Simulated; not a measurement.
## Band-structure calculation, with input and output: Ta

The run: band-structure calculation of Ta (I4₁/amd, 2 atoms in the cell). Method and program: DFT, PBE, PAW with the program's default frozen-core files, scalar-relativistic, no spin polarisation.

It belongs to a series of runs on one base structure; here: volume scaled by 0.45, PAW files.

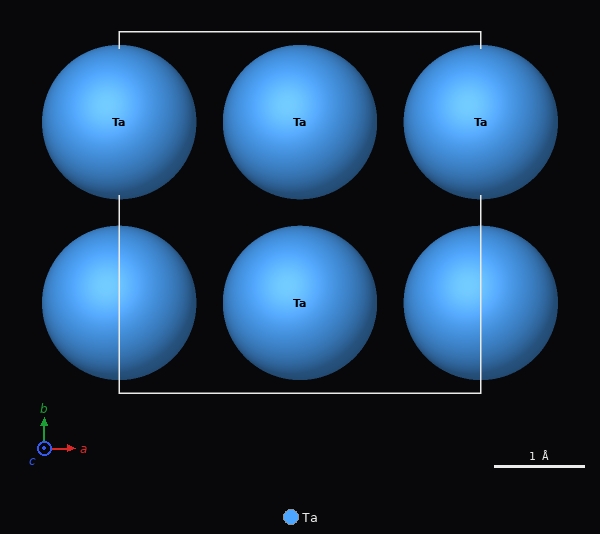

Figure 1. The input geometry (spheres-only view of the cell 2 times as large as that of the calculation, set on its symmetry axes, along the c axis).

**Key numbers**

- outcome: converged
- space group (tolerance 0.01 Å): I4₁/amd (141)
- electrons treated: 26
- free energy: −19842.0789 eV
- Fermi energy: 40.661 eV
- pressure: 618.79 GPa
- electronic character: metal
- largest force (length of the vector): under 0.001 eV/Å
- hardware: 1 thread of Intel Xeon (Sapphire Rapids), 64 GiB of memory available, shared host
- wall time: 9.8 s
- peak memory: 0.44 GiB

**Notes**

Spin–orbit coupling is left out, which matters for Ta. The cell is under a pressure of 619 GPa at this level, so it is not at its equilibrium volume.

**The input**
```yaml
crystal:
  lattice:
    - [-2.0137327077, 2.0137327077, 1.0921851719]
    - [2.0137327077, -2.0137327077, 1.0921851719]
    - [2.0137327077, 2.0137327077, -1.0921851719]
  atoms:
    - { symbol: Ta, position: [-0.375, -0.125, -0.25] }
    - { symbol: Ta, position: [0.375, 0.125, 0.25] }
kpoints:
  mp_grid: { grid: [17, 17, 17] }
  band_path:
    path:
      - [0.0, 0.0, 0.0]
      - [0.0, 0.0, 0.5]
      - [-0.5, 0.5, 0.5]
      - [0.0, 0.0, 0.0]
      - [0.3235408953, 0.3235408953, -0.3235408953]
      - [-0.3235408953, 0.6764591047, 0.3235408953]
      - [-0.5, 0.5, 0.5]
      - [0.0, 0.0, 0.5]
      - [0.25, 0.25, 0.25]
    npoints: 8
scf:
  occupations: { method: fermi_dirac, width: 0.1 }
hamiltonian:
  xc: pbe
  pseudopotentials: { kind: paw }
output:
  forces: true
  stress: true
  eigenvalues: true
  populations: true
  dos: { projected: true, de: 0.2, e_range: [-14, 8] }
  write_density: true
  write_potential: true
  elf: true
  volumetric_format: npy
```

Launch command:
```bash
dft run input.yaml --threads 1 --pin off --max-ram 2048MiB --backend cpu --events-out ev --progress --plain --runs-dir out
```

**Output**
```
Engine: dft, x86_64-unknown-linux-gnu
Pseudopotentials: kind: paw
Pseudopotential: Ta, paw, valence charge 13, recommended cutoff 420 eV (normal), Ta.paw
Functional definition: PBE
  parameter kappa = 0.804
  parameter beta = 0.06672455060314922
  exchange = pbe_x(kappa = kappa, mu = beta*pi^2/3)
  correlation = pbe_c(beta = beta)
Crystal: 2 atoms, lattice volume = 17.716 Å³
Basis set: ecut = 420 eV, 343 PW (Γ), exchange–correlation on 48×48×48 points (8 copies of the dense FFT grid, shifted against one another)
Bands: 17, of which v1, the nominal top of the filled ones, is band 13 counted from 1 (12 counted from 0)
Symmetry: 16 space group operations
Space group: I41/amd (ITA 141), of the structure as read, at distance tolerance 2.6e-5 Å
k-points: 405 of 4913
Non-local potential: Ta, projectors of the file, l = 0: 3, l = 1: 2, l = 2: 2, l = 3: 1
PAW form: soft (Blöchl's): semilocal exchange-correlation on the pseudo side does not see the compensation charge
PAW one-centre angular grid: Ta, 590 points (default); XC on 64 Gauss nodes
Initial density: superposition of atomic densities (neutral atoms: chi_scale 0, normalization atom), corrected by the library's trained network
Initial wavefunctions: pseudopotential atomic-orbital guess
Functional: x = pbe(κ = 0.804, μ = 0.2195149727645171), c = pbe(β = 0.06672455060314922)
SCF iter   1: F=—  HF=-19843.139132 eV  |F-HF|=—  |Δ(HF+E_count)|=         —  Δρ=1.69e-1  dr2=3.05e0  ethr=1.77e-3  ⟨swp⟩=5.8  Hψ=36624  notcnv=0
preconditioner: auto → none  [metal: Δε(μ)=0.008 eV  Ē_g=26.423 eV  σ=0.100 eV  W_gap=0.02  n_scr=4 (ndim 8)  ℏωp=41.4 eV  f_vac=0.000  D(μ)=0.71/eV (n_scr^D=4)  sad-step TF]
SCF iter   2: F=—  HF=-19842.442917 eV  |F-HF|=—  |Δ(HF+E_count)|=   6.96e-1  Δρ=1.04e-1  dr2=1.14e0  ethr=1.77e-3  ⟨swp⟩=2.2  Hψ=14016  notcnv=0
SCF iter   3: F=—  HF=-19842.079888 eV  |F-HF|=—  |Δ(HF+E_count)|=   3.63e-1  Δρ=3.72e-3  dr2=1.35e-3  ethr=1.77e-3  ⟨swp⟩=2.9  Hψ=13909  notcnv=0
SCF iter   4: F=—  HF=-19842.078991 eV  |F-HF|=—  |Δ(HF+E_count)|=   8.97e-4  Δρ=8.10e-4  dr2=8.45e-5  ethr=5.20e-6  ⟨swp⟩=2.2  Hψ=14974  notcnv=0
SCF iter   5: F=—  HF=-19842.078936 eV  |F-HF|=—  |Δ(HF+E_count)|=   5.50e-5  Δρ=1.03e-4  dr2=4.77e-7  ethr=3.25e-7  ⟨swp⟩=2.0  Hψ=12012  notcnv=0
SCF iter   6: F=-19842.078936 eV  HF=-19842.078936 eV  |F-HF|=3.93e-9  |Δ(HF+E_count)|=   1.90e-8  Δρ=9.50e-6  dr2=6.36e-9  ethr=3.85e-10  ⟨swp⟩=11.1  Hψ=53131  notcnv=0
SCF 1 converged in 6 iterations: F = -19842.078936 eV  dr2 = 6.36e-9
  greatest PAW one-centre occupation: 0.999 electrons in one spin orbital (limit 2), on the Ta atom at site 1 (counted from 0), in its partial waves of l = 0
NSCF: frozen V_eff on 65 k-points
SCF converged after 6 iterations
Free energy (F): -19842.078936 eV
Harris-Foulkes:  -19842.078936 eV  (|F-HF|=3.93e-9)
Internal energy: -19842.052297 eV  (E = F + TS)
E sigma→0 (E₀):  -19842.065617 eV
Entropy (-TS):   -0.026639 eV (-13.319 meV/atom)
Fermi energy:    40.661210 eV
--- Per-component energies (eV) ---
  E_band       = 309.514601
  E_kinetic    = 825.822057
  E_local      = -298.282937  (includes V_loc(G=0)·N_el)
  E_nonlocal   = 62.774270
  E_hartree    = 204.533141
  E_xc         = -461.316304
  E_vxc        = -440.214505  (∫ρ·V_xc dr)
  E_paw        = -16813.860693  (= ΣΔE_a)
  E_vpaw       = -249.649643  (= ΣTr[D̂ρ^β])
  E_aug_tail   = 0.000343  (compensation charges beyond the density's cutoff)
  E_ewald      = -3361.722172
  E_smearing   = -0.026639  (= −TS)
  E_closure    = 0.000000  (closes the sum)
  Σ components = -19842.078936   (vs F -19842.078936, Δ=0.00e0)
--- Forces (eV/Å), atoms counted from 1 ---
  atom   1  Ta     0.00000000     0.00000000     0.00000000
  atom   2  Ta     0.00000000     0.00000000     0.00000000
  max |Σ_I F_I| component: 0.00e0 eV/Å
--- Stress (GPa, compression-positive) ---
      618.746910      -0.000000       0.000000
       -0.000000     618.746910       0.000000
        0.000000       0.000000     618.872331
  P = ⅓ Tr σ = 618.7887 GPa (6187.887 kbar)
--- Band table (eV; the first three rows and the last of 405) ---
  k-point 0: bands = ["-29.2814", "-26.0128", "1.7485", "1.7485", "8.8858", "8.9777", "9.2042", "9.2042", "27.5325", "31.0023", "33.4322", "34.8144", "35.8937", "43.9459", "43.9459", "44.7576", "44.7576"]
  k-point 1: bands = ["-29.2564", "-26.0437", "1.7833", "1.7887", "8.6951", "8.9814", "9.0923", "9.3025", "27.6833", "31.1706", "33.5711", "34.7471", "35.8305", "44.0295", "44.1057", "44.8844", "44.9225"]
  k-point 2: bands = ["-29.1820", "-26.1350", "1.8887", "1.9088", "8.3162", "8.7704", "8.9928", "9.4121", "28.1304", "31.6446", "33.9811", "34.5644", "35.6783", "44.2767", "44.5619", "45.2578", "45.3818"]
  k-point 404: bands = ["-27.6486", "-27.6202", "-0.1939", "-0.1465", "8.7761", "8.7955", "10.2897", "10.3595", "33.8473", "33.9082", "37.3335", "37.4609", "42.0355", "43.2241", "43.6063", "44.5428", "47.2604"]
--- Löwdin populations: 2 sites ---
  site symbol       q [e]
     0     Ta     12.9600
     1     Ta     12.9600
  spilling = 0.003075 (of n_electrons = 26.000000)
```

**File dos.tsv**
```
# E-E_F[eV]	g_bin_mean(E)[states/eV]	N(E)
# format = dft-dos/2
# fermi_ev = 40.661210
# fermi_mp_grid = 17 17 17
# fermi_mp_shift = 0 0 0
# tetrahedron_fermi_ev = 40.678296
# g_bin_mean(E): the states in a bin one row spacing wide, centred on E, divided by that spacing. States that the method places at a single energy (under output.dos.method: tetrahedron, those of a tetrahedron whose four corners have one energy) are counted whole in the row whose bin holds that energy (on the edge of two bins, in the lower row). The sum of g_bin_mean over a run of rows, times the row spacing, is the number of states from half a spacing under the first of them to half a spacing over the last (a plain sum, not the trapezoid rule).
-14.000000	0.000000e0	1.600000e1
-13.800000	0.000000e0	1.600000e1
-13.600000	0.000000e0	1.600000e1
-13.400000	0.000000e0	1.600000e1
-13.200000	3.436389e-5	1.600000e1
-13.000000	1.308127e-2	1.600062e1
-12.800000	2.706200e-2	1.600503e1
-12.600000	3.801628e-2	1.601167e1
-12.400000	4.455747e-2	1.601991e1
-12.200000	5.280876e-2	1.602961e1
-12.000000	5.949640e-2	1.604092e1
-11.800000	6.555163e-2	1.605340e1
-11.600000	7.257444e-2	1.606719e1
-11.400000	7.989507e-2	1.608246e1
-11.200000	8.700231e-2	1.609912e1
-11.000000	9.518097e-2	1.611732e1
-10.800000	1.267889e-1	1.613727e1
-10.600000	4.630400e-1	1.619276e1
-10.400000	5.735731e-1	1.629983e1
-10.200000	7.318587e-1	1.642845e1
-10.000000	7.205894e-1	1.658132e1
-9.800000	7.892251e-1	1.671900e1
-9.600000	8.976377e-1	1.690157e1
-9.400000	8.590375e-1	1.707244e1
-9.200000	8.530829e-1	1.724607e1
-9.000000	7.702315e-1	1.740973e1
-8.800000	7.211069e-1	1.755706e1
-8.600000	6.381797e-1	1.769307e1
-8.400000	6.129846e-1	1.781771e1
-8.200000	6.052231e-1	1.793896e1
-8.000000	6.513585e-1	1.806379e1
-7.800000	6.747104e-1	1.819692e1
-7.600000	7.230414e-1	1.833465e1
-7.400000	9.198406e-1	1.849377e1
-7.200000	1.030407e0	1.869681e1
-7.000000	1.009567e0	1.890187e1
-6.800000	1.034599e0	1.910079e1
-6.600000	1.223746e0	1.932658e1
-6.400000	1.302662e0	1.958597e1
-6.200000	1.193045e0	1.983538e1
-6.000000	1.150994e0	2.006752e1
-5.800000	1.138673e0	2.029605e1
-5.600000	1.153901e0	2.052512e1
-5.400000	1.106183e0	2.075214e1
-5.200000	1.128836e0	2.097376e1
-5.000000	1.172496e0	2.120391e1
-4.800000	1.138168e0	2.143807e1
-4.600000	1.082723e0	2.165970e1
-4.400000	1.075256e0	2.187088e1
-4.200000	1.248145e0	2.210171e1
-4.000000	1.305584e0	2.236216e1
-3.800000	1.309082e0	2.262125e1
-3.600000	1.282938e0	2.288477e1
-3.400000	1.195137e0	2.313537e1
-3.200000	9.828826e-1	2.334984e1
-3.000000	1.057698e0	2.355179e1
-2.800000	9.543066e-1	2.375908e1
-2.600000	7.912952e-1	2.392962e1
-2.400000	7.813967e-1	2.408302e1
-2.200000	7.501687e-1	2.424117e1
-2.000000	6.832734e-1	2.438220e1
-1.800000	7.035384e-1	2.451913e1
-1.600000	7.626604e-1	2.466538e1
-1.400000	9.247722e-1	2.483125e1
-1.200000	1.038067e0	2.503164e1
-1.000000	1.025409e0	2.524136e1
-0.800000	8.759419e-1	2.543093e1
-0.600000	7.706616e-1	2.559520e1
-0.400000	6.955869e-1	2.574264e1
-0.200000	6.001403e-1	2.587044e1
0.000000	6.293569e-1	2.598936e1
0.200000	7.372608e-1	2.612728e1
0.400000	8.101082e-1	2.628199e1
0.600000	8.125749e-1	2.644574e1
0.800000	8.606406e-1	2.661196e1
1.000000	9.951865e-1	2.679600e1
1.200000	9.551112e-1	2.699451e1
1.400000	9.695022e-1	2.718631e1
1.600000	9.241025e-1	2.737742e1
1.800000	8.963000e-1	2.755833e1
2.000000	8.725334e-1	2.773453e1
2.200000	8.692162e-1	2.790868e1
2.400000	9.073745e-1	2.808448e1
2.600000	9.365521e-1	2.827235e1
2.800000	8.770277e-1	2.845333e1
3.000000	8.339093e-1	2.862428e1
3.200000	7.901204e-1	2.878699e1
3.400000	7.955801e-1	2.894365e1
3.600000	8.985556e-1	2.910774e1
3.800000	1.103867e0	2.931399e1
4.000000	1.026930e0	2.952897e1
4.200000	9.672667e-1	2.972657e1
4.400000	9.871784e-1	2.992062e1
4.600000	9.900667e-1	3.011954e1
4.800000	1.009344e0	3.032071e1
5.000000	9.332656e-1	3.051449e1
5.200000	9.529442e-1	3.069982e1
5.400000	1.064300e0	3.090217e1
5.600000	1.058574e0	3.112056e1
5.800000	1.029028e0	3.132295e1
6.000000	1.075605e0	3.153695e1
6.200000	1.040368e0	3.174750e1
6.400000	1.040685e0	3.195447e1
6.600000	1.000056e0	3.216028e1
6.800000	1.049172e0	3.236143e1
7.000000	1.210013e0	3.259192e1
7.200000	9.990558e-1	3.281797e1
7.400000	7.799792e-1	3.299260e1
7.600000	6.248509e-1	3.313378e1
7.800000	4.888802e-1	3.324648e1
8.000000	3.471699e-1	3.332508e1
```

**File populations.tsv**
```
# site	symbol	l	j	q
# orbitals = lowdin
# n_electrons = 26.000000
# spilling = 0.003075
0	Ta	0_5S	-	1.787371
0	Ta	0_6S	-	0.541093
0	Ta	1_5P	-	5.772005
0	Ta	2_5D	-	4.859549
1	Ta	0_5S	-	1.787371
1	Ta	0_6S	-	0.541093
1	Ta	1_5P	-	5.772005
1	Ta	2_5D	-	4.859549
```

**File rho_z.tsv**
```
# z_ang	rho[e/angstrom^3]
# format = dft-planar-average/11
# lattice	-2.013732708	2.013732708	1.092185172
# lattice	2.013732708	-2.013732708	1.092185172
# lattice	2.013732708	2.013732708	-1.092185172
# sites	2
# site	73	0.000000000	-1.006866354	-0.273046293
# site	73	0.000000000	1.006866354	0.273046293
0.000000	1.167580e0
0.127087	1.221416e0
0.254175	1.356144e0
0.381262	1.507469e0
0.508350	1.618271e0
0.635437	1.673973e0
0.762525	1.689305e0
0.889612	1.673973e0
1.016700	1.618271e0
1.143787	1.507469e0
1.270875	1.356144e0
1.397962	1.221416e0
1.525050	1.167580e0
1.652137	1.221416e0
1.779225	1.356144e0
1.906312	1.507469e0
2.033400	1.618271e0
2.160487	1.673973e0
2.287575	1.689305e0
2.414662	1.673973e0
2.541750	1.618271e0
2.668837	1.507469e0
2.795925	1.356144e0
2.923012	1.221416e0
```

**File v_z.tsv**
```
# z_ang	v_es[eV]	v_tot[eV]
# format = dft-planar-average/11
# xc	pbe
# density_cutoff_ev	1680
# datasets	Ta=:simpson_from_first_knot:soft
# lattice	-2.013732708	2.013732708	1.092185172
# lattice	2.013732708	-2.013732708	1.092185172
# lattice	2.013732708	2.013732708	-1.092185172
# sites	2
# site	73	0.000000000	-1.006866354	-0.273046293
# site	73	0.000000000	1.006866354	0.273046293
0.000000	2.066635e1	4.618541e0
0.127087	2.028456e1	4.085694e0
0.254175	1.920177e1	2.613352e0
0.381262	1.760117e1	5.349905e-1
0.508350	1.585579e1	-1.621654e0
0.635437	1.452812e1	-3.202726e0
0.762525	1.404278e1	-3.769473e0
0.889612	1.452812e1	-3.202726e0
1.016700	1.585579e1	-1.621654e0
1.143787	1.760117e1	5.349905e-1
1.270875	1.920177e1	2.613352e0
1.397962	2.028456e1	4.085694e0
1.525050	2.066635e1	4.618541e0
1.652137	2.028456e1	4.085694e0
1.779225	1.920177e1	2.613352e0
1.906312	1.760117e1	5.349905e-1
2.033400	1.585579e1	-1.621654e0
2.160487	1.452812e1	-3.202726e0
2.287575	1.404278e1	-3.769473e0
2.414662	1.452812e1	-3.202726e0
2.541750	1.585579e1	-1.621654e0
2.668837	1.760117e1	5.349905e-1
2.795925	1.920177e1	2.613352e0
2.923012	2.028456e1	4.085694e0
```

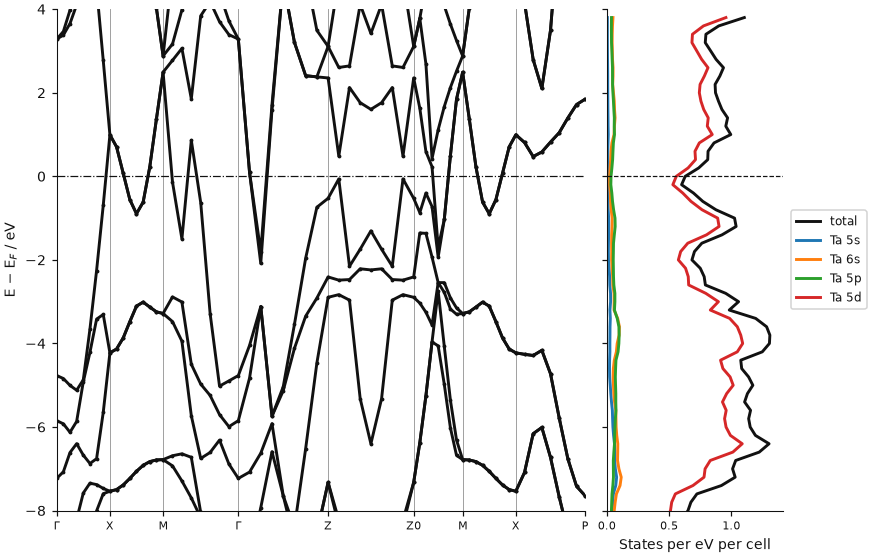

Figure 2. Band structure along Γ–X–M–Γ–Z–Z0–M–X–P and density of states (projected on Löwdin-orthogonalised atomic shells), with energies from the Fermi level. Bands cross the Fermi level: a metal at this level of theory.

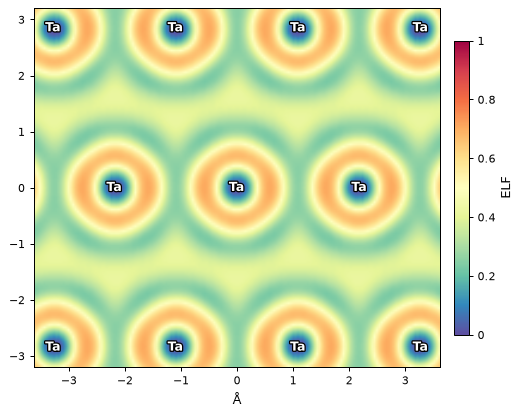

Figure 3. Electron localisation function on the (110) plane of the conventional cell. The section cuts through Ta sites. Ta–Ta (2.18 Å): the ELF is about 0.25 at the midpoint; no shared electron pair. The strong features right at Ta lie inside the PAW spheres (semicore, d or f shells) and say nothing about bonding. The fields are those of the smooth PAW valence density.
